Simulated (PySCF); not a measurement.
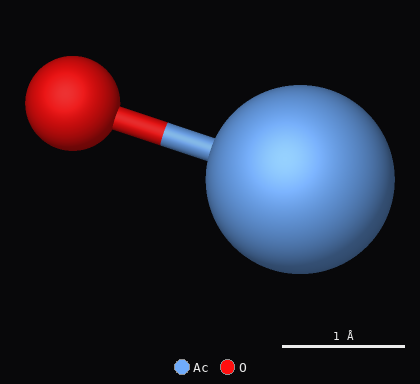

A diatomic species, drawn at its MP2/ANO-RCC-VDZP (UHF) bond length. The species is neutral and a spin doublet. Singly occupied orbitals: σ↑. Program: PySCF 2.14.0; spin-free X2C-1e, Gaussian nucleus.

Give the equilibrium distance, the harmonic wavenumber and the dissociation energy to ground-configuration atoms with HF/ANO-RCC-VDZP (UHF); LC-wPBE/ANO-RCC-VDZP (UKS); MP2/ANO-RCC-VDZP (UHF); PBE0/ANO-RCC-VDZP (UKS).

The species is AcO.

| level | r_e (Å) | ω_e (cm⁻¹) | D_e (eV) |
| --- | --- | --- | --- |
| HF/ANO-RCC-VDZP (UHF) | 1.951 | 791 | 3.78 |
| LC-wPBE/ANO-RCC-VDZP (UKS) | 1.946 | 800 | 7.15 |
| MP2/ANO-RCC-VDZP (UHF) | 1.983 | 718 | 7.39 |
| PBE0/ANO-RCC-VDZP (UKS) | 1.958 | 773 | 6.77 |

The run warned: the curve is not smooth near the minimum.
